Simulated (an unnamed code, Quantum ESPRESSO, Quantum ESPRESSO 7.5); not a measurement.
# Thickness dependence of 1T-CdBr2

Wanted: polarisability and band edges of 1T-CdBr2, layer by layer.

Calculated with Quantum ESPRESSO 7.5; plane-wave DFT, PBE, GBRV ultrasoft pseudopotentials (geometry by the unnamed code with PAW datasets; geometry under PBE and PBE-D3(BJ)).

## (1) Starting point

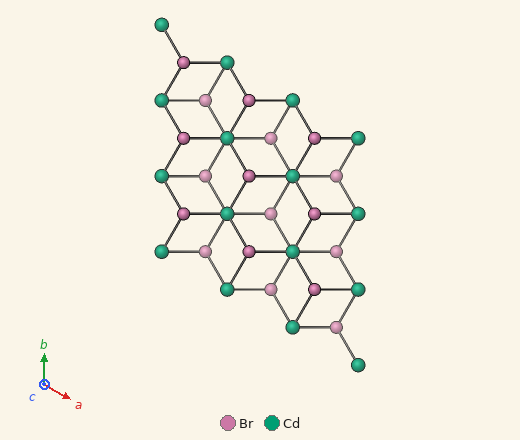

Start, viewed from above; bromine pink, cadmium teal. 3×3×1 cells are drawn. Some periodic images of atoms are drawn too.

The cell holds 3 atoms: 2 Br and 1 Cd. Its edges and angles: a = 4.070 Å, b = 4.070 Å, c = 19.169 Å, α = 90.0°, β = 90.0°, γ = 120.0°. It derives from CdBr2. Vacuum lies along c.

## (2) Relaxation with the unnamed code, 1 layer

A relaxation in the unnamed code fixes the structure of this slab for the runs on it.

Input file input.yaml:

```yaml
crystal:
  lattice:
    - [4.07, 0.0, 0.0]
    - [-2.035, 3.5247233934, 0.0]
    - [0.0, 0.0, 19.1689727215]
  atoms:
    - { symbol: Br, position: [0.6666666667, 0.3333333333, 0.4434249098] }
    - { symbol: Cd, position: [0.0, 0.0, 0.5] }
    - { symbol: Br, position: [0.3333333333, 0.6666666667, 0.5565750902] }
kpoints:
  mp_grid: { grid: [6, 6, 1] }
hamiltonian:
  xc: pbe
scf:
  occupations: { method: fermi_dirac, width: 0.05 }
  convergence: { dr2_threshold: 1.0e-08 }
efield:
  axis: 3
  dipole_correction: true
  ramp_position: 0.97
  ramp_width: 0.04
relax:
  f_tol: 0.01
  cell: { fix: [c, alpha, beta] }
output:
  write_potential: true
  write_density: true
  volumetric_format: npy
```

Run with:

```
$ dft run input.yaml --threads 4 --pin off --max-ram 8192MiB --backend cpu --events-out ev --progress --plain --runs-dir out
```

Numbers of over 12 decimals in the logs are rounded to 6 here.

What it wrote:

```text
Warning: relax.cell: scf.convergence.dr2_threshold = 1e-8 eV is looser than the 3e-10 eV advised for a relaxation that steers and ends on the stress (1e-10 eV for each atom of the cell: 3). What an SCF threshold leaves in a stress goes as its square root, and in the free energy as the threshold itself, and one threshold admits the most on a small cell: [figures from the program's tests cut] Set scf.convergence.dr2_threshold to 3e-10 eV or tighter. The threshold is an SCF's pass mark: one that does not reach it within its budget of iterations ends unconverged, or closes short of it on a stop that the run arms, and scf.convergence.dr2_threshold's page says what that costs each kind of run
Engine: dft, aarch64-unknown-linux-gnu
Pseudopotentials: kind: paw
Pseudopotential: Br, paw, valence charge 7, recommended cutoff 420 eV (normal), Br.paw
Pseudopotential: Cd, paw, valence charge 20, recommended cutoff 420 eV (normal), Cd.paw
Functional definition: PBE
  parameter kappa = 0.804
  parameter beta = 0.066725
  exchange = pbe_x(kappa = kappa, mu = beta*pi^2/3)
  correlation = pbe_c(beta = beta)
Crystal: 3 atoms, lattice volume = 274.991 Å³
Basis set: ecut = 420 eV, 5381 PW (Γ), exchange–correlation on 60×60×270 points (8 copies of the dense FFT grid, shifted against one another)
Bands: 21, of which v1, the nominal top of the filled ones, is band 17 counted from 1 (16 counted from 0)
Symmetry: 6 space group operations
k-points: 7 of 36 (time reversal used)
Non-local potential: Br, projectors of the file, l = 0: 2, l = 1: 2, l = 2: 2
Non-local potential: Cd, projectors of the file, l = 0: 3, l = 1: 2, l = 2: 2, l = 3: 1
PAW form: soft (Blöchl's): semilocal exchange-correlation on the pseudo side does not see the compensation charge
PAW one-centre angular grid: Br, 110 points (default); XC on 64 Gauss nodes
PAW one-centre angular grid: Cd, 590 points (default); XC on 64 Gauss nodes
Initial density: superposition of atomic densities (neutral atoms: chi_scale 0, normalization atom), corrected by the library's trained network
Initial wavefunctions: pseudopotential atomic-orbital guess
Functional: x = pbe(κ = 0.804, μ = 0.219515), c = pbe(β = 0.066725)
SCF iter   1: F=—  HF=-13822.026550 eV  |F-HF|=—  |Δ(HF+E_count)|=         —  Δρ=5.36e-4  dr2=4.23e-4  ethr=1.77e-3  p=-0.000 e·Å  D=-6.36e-6 V/Å  ΔV_dip=0.00 eV  dr2_dipole=1.21e-8  V_vac-E_F(+/−)=5.03/5.03 eV  ⟨swp⟩=11.3  Hψ=967  notcnv=0
efield: sawtooth ramp at fractional position 0.9700 (set: `efield.ramp_position`, or a place that a band, a saddle search or an elastic batch's reference lends), width 0.0400; the density the first Hamiltonian is built on has a dipole p = -0.000 e·Å; the dipole correction subtracts the counter field D = -6.36e-6 V/Å, which shifts the + side's vacuum level by +0.00 eV against the − side's; the planar-averaged density in the ramp window peaks in size at 1.3e-6 e/Å³
preconditioner: auto → Resta (q_TF=auto, 1.926 Å⁻¹)  ε∞=1.8  [insulator: Δε(μ)=3.313 eV  Ē_g=12.422 eV  σ=0.050 eV  W_gap=1.00  n_scr=40 (ndim 8)  ℏωp=11.4 eV  f_vac=0.707  D(μ)=0.00/eV (n_scr^D=0)  ε∞_Penn≈1.8  vacuum switching on, ρ_ref=1.1e-2 e/Å³]
SCF iter   2: F=—  HF=-13822.029625 eV  |F-HF|=—  |Δ(HF+E_count)|=   3.08e-3  Δρ=3.18e-4  dr2=2.49e-4  ethr=1.24e-6  p=-0.000 e·Å  D=-4.15e-5 V/Å  ΔV_dip=0.00 eV  dr2_dipole=2.32e-8  V_vac-E_F(+/−)=5.03/5.03 eV  ⟨swp⟩=3.6  Hψ=453  notcnv=0
SCF iter   3: F=—  HF=-13822.029866 eV  |F-HF|=—  |Δ(HF+E_count)|=   2.41e-4  Δρ=9.86e-5  dr2=1.77e-5  ethr=7.33e-7  p=0.000 e·Å  D=2.51e-5 V/Å  ΔV_dip=-0.00 eV  dr2_dipole=1.39e-8  V_vac-E_F(+/−)=5.03/5.03 eV  ⟨swp⟩=3.3  Hψ=273  notcnv=0
SCF iter   4: F=—  HF=-13822.029910 eV  |F-HF|=—  |Δ(HF+E_count)|=   4.44e-5  Δρ=3.98e-5  dr2=3.22e-6  ethr=5.21e-8  p=-0.000 e·Å  D=-3.34e-5 V/Å  ΔV_dip=0.00 eV  dr2_dipole=1.92e-8  V_vac-E_F(+/−)=5.04/5.04 eV  ⟨swp⟩=3.0  Hψ=306  notcnv=0
SCF iter   5: F=—  HF=-13822.029940 eV  |F-HF|=—  |Δ(HF+E_count)|=   2.95e-5  Δρ=1.44e-5  dr2=6.27e-7  ethr=9.47e-9  p=0.000 e·Å  D=3.70e-5 V/Å  ΔV_dip=-0.00 eV  dr2_dipole=2.31e-8  V_vac-E_F(+/−)=5.04/5.04 eV  ⟨swp⟩=2.0  Hψ=226  notcnv=0
SCF iter   6: F=—  HF=-13822.029940 eV  |F-HF|=—  |Δ(HF+E_count)|=   1.93e-7  Δρ=8.81e-6  dr2=3.04e-7  ethr=1.84e-9  p=-0.000 e·Å  D=-1.03e-5 V/Å  ΔV_dip=0.00 eV  dr2_dipole=2.21e-9  V_vac-E_F(+/−)=5.04/5.04 eV  ⟨swp⟩=2.4  Hψ=205  notcnv=0
SCF iter   7: F=—  HF=-13822.029940 eV  |F-HF|=—  |Δ(HF+E_count)|=   6.02e-8  Δρ=4.69e-6  dr2=8.87e-8  ethr=8.93e-10  p=0.000 e·Å  D=9.39e-6 V/Å  ΔV_dip=-0.00 eV  dr2_dipole=1.44e-9  V_vac-E_F(+/−)=5.04/5.04 eV  ⟨swp⟩=2.0  Hψ=181  notcnv=0
SCF iter   8: F=-13822.029940 eV  HF=-13822.029940 eV  |F-HF|=5.38e-9  |Δ(HF+E_count)|=   2.19e-8  Δρ=1.67e-6  dr2=8.56e-9  ethr=2.94e-11  p=-0.000 e·Å  D=-3.11e-7 V/Å  ΔV_dip=0.00 eV  dr2_dipole=3.61e-12  V_vac-E_F(+/−)=5.04/5.04 eV  ⟨swp⟩=8.4  Hψ=1125  notcnv=0
SCF 1 converged in 8 iterations: F = -13822.029940 eV  dr2 = 8.56e-9
  greatest PAW one-centre occupation: 1.000 electrons in one spin orbital (limit 2), on the Cd atom at site 1 (counted from 0), in its partial waves of l = 0
relax step   1: F+E_penalty+E_count = -13822.02994006 eV  Δ(F+E_penalty+E_count) = +0.000e0 eV  max|allowed force component| = 3.285e0 eV/Å  Δτ_max = 0.0000 Å  P = +4.879 GPa  Ω = 274.991 Å³  fix = [c, alpha, beta]  reactions: c +4.151 GPa  (8 SCF iters, accepted)
Crystal: 3 atoms, lattice volume = 281.099 Å³
Basis set: ecut = 420 eV, 5429 PW (Γ), exchange–correlation on 60×60×270 points (8 copies of the dense FFT grid, shifted against one another)
Initial density: handed on by an earlier stage of this run
Initial wavefunctions: those handed on with the density
iter 1 solved again at ethr=6.67e-5 eV; its pass at ethr=3.10e-3 eV (dr2=2.27e-2 eV) is discarded
SCF iter   1: F=—  HF=-13823.088043 eV  |F-HF|=—  |Δ(HF+E_count)|=         —  Δρ=2.97e-3  dr2=2.25e-2  ethr=6.67e-5  p=-0.000 e·Å  D=-3.21e-7 V/Å  ΔV_dip=0.00 eV  dr2_dipole=3.37e-12  V_vac-E_F(+/−)=5.30/5.30 eV  ⟨swp⟩=2.0  Hψ=1047  notcnv=0
efield: sawtooth ramp at fractional position 0.9700 (set: `efield.ramp_position`, or a place that a band, a saddle search or an elastic batch's reference lends), width 0.0400; the density the first Hamiltonian is built on has a dipole p = -0.000 e·Å; the dipole correction subtracts the counter field D = -3.21e-7 V/Å, which shifts the + side's vacuum level by +0.00 eV against the − side's; the planar-averaged density in the ramp window peaks in size at 6.7e-8 e/Å³
[...]
SCF iter   6: F=—  HF=-13823.432546 eV  |F-HF|=—  |Δ(HF+E_count)|=   1.82e-5  Δρ=5.94e-6  dr2=7.38e-8  ethr=7.50e-9  p=0.000 e·Å  D=1.21e-6 V/Å  ΔV_dip=-0.00 eV  dr2_dipole=1.24e-11  V_vac-E_F(+/−)=5.58/5.58 eV  ⟨swp⟩=2.7  Hψ=290  notcnv=0
SCF iter   7: F=-13823.432546 eV  HF=-13823.432546 eV  |F-HF|=8.24e-9  |Δ(HF+E_count)|=   9.19e-8  Δρ=1.55e-6  dr2=5.59e-9  ethr=2.94e-11  p=-0.000 e·Å  D=-4.24e-7 V/Å  ΔV_dip=0.00 eV  dr2_dipole=1.66e-11  V_vac-E_F(+/−)=5.58/5.58 eV  ⟨swp⟩=10.0  Hψ=1046  notcnv=0
SCF 3 converged in 7 iterations: F = -13823.432546 eV  dr2 = 5.59e-9
relax step   3: F+E_penalty+E_count = -13823.43254564 eV  Δ(F+E_penalty+E_count) = -3.492e-1 eV  max|allowed force component| = 4.182e-1 eV/Å  Δτ_max = 0.1928 Å  P = +0.486 GPa  Ω = 278.111 Å³  energy of the carried Pulay correction = -1.902e-4 eV  fix = [c, alpha, beta]  reactions: c +0.711 GPa  (7 SCF iters, accepted)
[...]
relax step   4: F+E_penalty+E_count = -13823.45700439 eV  Δ(F+E_penalty+E_count) = -2.446e-2 eV  max|allowed force component| = 2.182e-1 eV/Å  Δτ_max = 0.1356 Å  P = -0.317 GPa  Ω = 275.075 Å³  energy of the carried Pulay correction = -5.207e-6 eV  fix = [c, alpha, beta]  reactions: c -0.408 GPa  (7 SCF iters, accepted)
[...]
relax step   5: F+E_penalty+E_count = -13823.46682481 eV  Δ(F+E_penalty+E_count) = -9.820e-3 eV  max|allowed force component| = 1.364e-2 eV/Å  Δτ_max = 0.0435 Å  P = -0.046 GPa  Ω = 275.395 Å³  energy of the carried Pulay correction = -2.484e-5 eV  fix = [c, alpha, beta]  reactions: c -0.024 GPa  (6 SCF iters, accepted)
[...]
relax step   6: F+E_penalty+E_count = -13823.46700665 eV  Δ(F+E_penalty+E_count) = -1.818e-4 eV  max|allowed force component| = 2.438e-4 eV/Å  Δτ_max = 0.0008 Å  P = -0.015 GPa  Ω = 274.843 Å³  energy of the carried Pulay correction = +9.093e-6 eV  fix = [c, alpha, beta]  reactions: c +0.002 GPa  (4 SCF iters, accepted)
Initial wavefunctions: pseudopotential atomic-orbital guess (no wavefunctions were taken with the density)
iter 1 solved again at ethr=2.55e-6 eV; its pass at ethr=3.10e-3 eV (dr2=8.67e-4 eV) is discarded
SCF iter   1: F=—  HF=-13823.466937 eV  |F-HF|=—  |Δ(HF+E_count)|=         —  Δρ=1.76e-6  dr2=4.80e-9  ethr=2.55e-6  p=-0.000 e·Å  D=-1.21e-6 V/Å  ΔV_dip=0.00 eV  dr2_dipole=2.28e-11  V_vac-E_F(+/−)=5.64/5.64 eV  ⟨swp⟩=3.7  Hψ=1359  notcnv=0
efield: sawtooth ramp at fractional position 0.9700 (set: `efield.ramp_position`, or a place that a band, a saddle search or an elastic batch's reference lends), width 0.0400; the density the first Hamiltonian is built on has a dipole p = -0.000 e·Å; the dipole correction subtracts the counter field D = -1.21e-6 V/Å, which shifts the + side's vacuum level by +0.00 eV against the − side's; the planar-averaged density in the ramp window peaks in size at 7.4e-8 e/Å³
eigensolver tolerance schedule: the retry pair's looser diagonalisation over-reported the residual by 180372.96 of it (diagonalisation noise at an unbounded share of the residual, at the tolerance the schedule requests for it); recorded, not acted on — ethr = c·dr2/N_el stays at c = 1.0e-1
SCF iter   2: F=—  HF=-13823.467003 eV  |F-HF|=—  |Δ(HF+E_count)|=   6.59e-5  Δρ=1.35e-6  dr2=4.12e-9  ethr=1.41e-11  p=0.000 e·Å  D=3.10e-7 V/Å  ΔV_dip=-0.00 eV  dr2_dipole=5.16e-13  V_vac-E_F(+/−)=5.64/5.64 eV  ⟨swp⟩=17.1  Hψ=1489  notcnv=0
SCF iter   3: F=-13823.467003 eV  HF=-13823.467003 eV  |F-HF|=3.06e-10  |Δ(HF+E_count)|=  6.53e-10  Δρ=5.85e-7  dr2=7.76e-10  ethr=1.21e-11  p=0.000 e·Å  D=1.18e-7 V/Å  ΔV_dip=-0.00 eV  dr2_dipole=1.76e-15  V_vac-E_F(+/−)=5.64/5.64 eV  ⟨swp⟩=6.7  Hψ=892  notcnv=0
SCF 7 converged in 3 iterations: F = -13823.467003 eV  dr2 = 7.76e-10
relax step   7: F+E_penalty+E_count = -13823.46700283 eV  Δ(F+E_penalty+E_count) = +3.822e-6 eV  max|allowed force component| = 2.299e-4 eV/Å  Δτ_max = 0.0000 Å  P = -0.016 GPa  Ω = 274.843 Å³  fix = [c, alpha, beta]  reactions: c +0.000 GPa  stress off target by 2.40e-2 GPa on what of the cell is left free  SCF on the basis re-selected at this cell (its energy is not comparable with the rows above)  (3 SCF iters)
basis re-selected at this cell: Δ(F+E_penalty+E_count) = +3.822e-6 eV, ΔP = -0.001 GPa vs the last step (what re-selecting the basis moved, of the pressure what is left beyond the Pulay correction that the steps carried, after the strain that the cell walked since its last selection, with what the two solves' SCF thresholds leave and, on support functions, any second-order correction that the steps lacked; it is no m [...]
WARN: The output density's exchange-correlation potential varies sharply where the density is thin. Do not read a vacuum level from v_tot or v_xc, or from such a field of the output density. On a cell that repeats whose density bears no net charge and no dipole along the vacuum's axis use v_es (v_loc + v_h of the components); under efield.dipole_correction with no amplitude use v_es + v_field, which holds any externa [...]
SCF converged after 3 iterations
Free energy (F): -13823.467003 eV
Harris-Foulkes:  -13823.467003 eV  (|F-HF|=3.06e-10)
Internal energy: -13823.467003 eV  (E = F + TS)
E sigma→0 (E₀):  -13823.467003 eV
Fermi energy:    -2.049487 eV
Dipole field:    D = 0.000000 V/Å  (p = 0.000000 e·Å, saw-weighted, corrected)
Work function:   Φ+ = 5.6361 eV   Φ− = 5.6361 eV
Levels:          The Fermi level and band energies are counted from a zero that moves with the ramp; work functions are not
--- Per-component energies (eV) ---
  E_band       = -831.559246
  E_kinetic    = 769.743571
  E_local      = -19047.135963  (includes V_loc(G=0)·N_el)
  E_nonlocal   = 175.546702
  E_hartree    = 9131.361956
  E_xc         = -703.857411
  E_vxc        = -426.299839  (∫ρ·V_xc dr)
  E_paw        = -8578.369753  (= ΣΔE_a)
  E_vpaw       = -566.138824  (= ΣTr[D̂ρ^β])
  E_aug_tail   = 0.000014  (compensation charges beyond the density's cutoff)
  E_efield     = 0.000000  (sawtooth field / dipole correction)
  E_vefield    = -0.000001  (∫n·V_field dr)
  E_ewald      = 4429.243881
  E_smearing   = -0.000000  (= −TS)
  E_closure    = -0.000000  (closes the sum)
  Σ components = -13823.467003   (vs F -13823.467003, Δ=0.00e0)
--- Forces (eV/Å), atoms counted from 1 ---
  atom   1  Br    -0.00000000     0.00000000    -0.00022983
  atom   2  Cd    -0.00000000    -0.00000000     0.00000144
  atom   3  Br     0.00000000    -0.00000000     0.00022846
  max |Σ_I F_I| component: 6.22e-8 eV/Å
--- Stress (GPa, compression-positive) ---
       -0.024011       0.000000      -0.000000
        0.000000      -0.024011       0.000000
       -0.000000       0.000000       0.000312
  P = ⅓ Tr σ = -0.0159 GPa (-0.159 kbar)
--- Band table (eV; the first three rows and the last of 7) ---
  k-point 0: bands = [... 13 lower, -4.0935, -4.0935, -3.7242, -3.7242, -0.4898, 1.6489, 3.2754, 3.3104]
  k-point 1: bands = [... 13 lower, -4.3394, -4.2642, -4.1858, -3.7327, 0.1257, 2.4045, 3.2177, 3.5755]
  k-point 2: bands = [... 13 lower, -4.8378, -4.7625, -4.0102, -3.7829, 0.3071, 2.4741, 4.1718, 4.2923]
  k-point 6: bands = [... 13 lower, -5.7006, -5.3605, -4.0489, -4.0489, 0.6382, 3.8478, 3.8478, 5.2265]
--- Relaxed structure (6 steps of the walk, 6 accepted, 1 SCFs on fresh bases) ---
  F+E_penalty+E_count = -13823.46700283 eV   max|allowed force component| = 2.299e-4 eV/Å   (the final SCF, on the basis selected at the relaxed cell)
  cell:  # Å, volume = 274.8432 Å³
    - [4.068907, 0, 0]
    - [-2.034454, 3.523777, 0]
    - [0, 0, 19.1689727215]
  atoms:
    - { symbol: Br, position: [0.666667, 0.333333, 0.418432] }
    - { symbol: Cd, position: [0, 0, 0.500000] }
    - { symbol: Br, position: [0.333333, 0.666667, 0.581568] }
```

Elapsed: 7 s, on 4 threads of Arm Neoverse V1, shared host; peak memory 0.61 GiB.

The steps of the relaxation:

```csv
step,energy less that of the first step (eV),largest force component (eV/Å),pressure (GPa),volume (Å³)
1,0.0000,3.2847,4.88,274.99
2,-1.0534,1.5288,1.98,281.10
3,-1.4026,0.4182,0.49,278.11
4,-1.4271,0.2182,-0.32,275.08
5,-1.4369,0.0136,-0.05,275.39
6,-1.4371,0.0002,-0.01,274.84
7*,-1.4371,0.0002,-0.02,274.84
```

Relaxation steps marked * repeat the geometry before them on a plane-wave basis chosen anew for their cell, so energy and pressure can jump there.

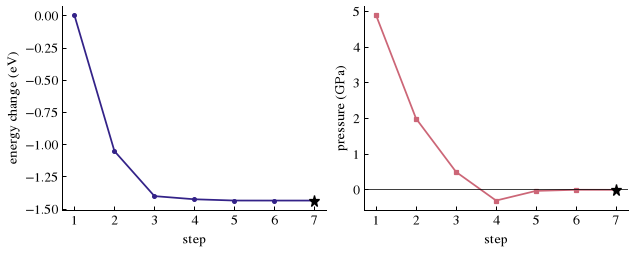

Energy and pressure along the relaxation. Stars mark steps on a basis chosen anew.

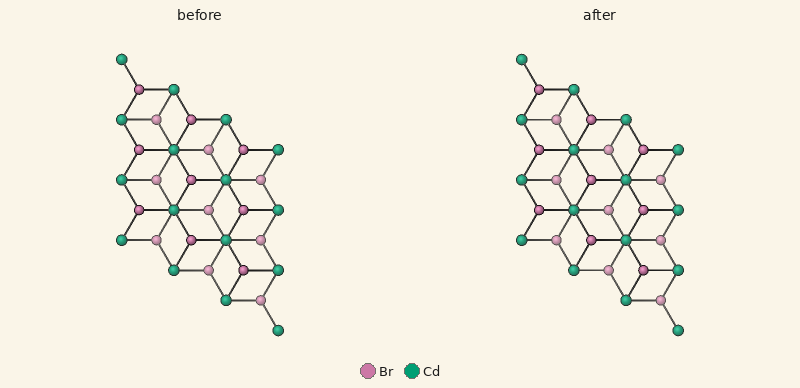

Before and after, at one scale.

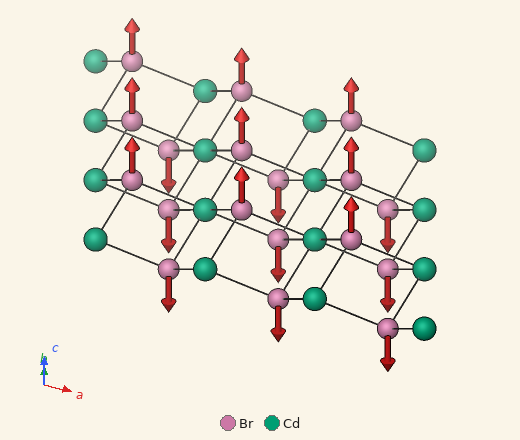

Displacements in the relaxation, exaggerated, measured against the changing cell; the longest in the cell stands for 0.48 Å. 3×3×1 cells are drawn. Some periodic images of atoms are drawn too.

```csv
cell as run,before,after,change
a (Å),4.070,4.069,-0.0 %
b (Å),4.070,4.069,-0.0 %
```

The atoms that moved most (Å, along periodic axes as changes of fractional coordinates times the final cell, across vacuum about the mean position):

```csv
atom,dx,dy,dz,length
Br3,0.000,0.000,0.479,0.479
Br1,0.000,0.000,-0.479,0.479
```

Final coordinates:

```xyz
3
Lattice="4.0689 0.0000 0.0000 -2.0345 3.5238 0.0000 0.0000 0.0000 19.1690" Properties=species:S:1:pos:R:3
Br    2.0345    1.1746    8.0209
Cd    0.0000    0.0000    9.5845
Br    0.0000    2.3492   11.1481
```

Numbers from this step:

```
free energy                                                      : -13823.4670 eV
Fermi energy                                                     : -2.049 eV
gap by band count                                                : 3.234 eV
symmetry operations                                              : 6
dipole along the normal                                          : 2.52e-7 e·Å
vacuum level at the upper face over a Fermi level inside the gap : 5.636 eV
vacuum level at the lower face over a Fermi level inside the gap : 5.636 eV
```

(Continued in part 2 of 7.)

[Logs are printed without paths, hosts, clocks, repeated set-up lines and the standing remarks that a program may print on its own settings, such as how far it seeks lower states.]

[Hosts, paths, dates, database ids (printed as entryN), source tags and the programs' standing remarks are cut or masked in the printed files.]

[Maps of the electrostatic potential energy from the unnamed code leave out the sawtooth potential of an applied field or a dipole correction, so their vacuum need not be flat; planar profiles and work functions include it.]
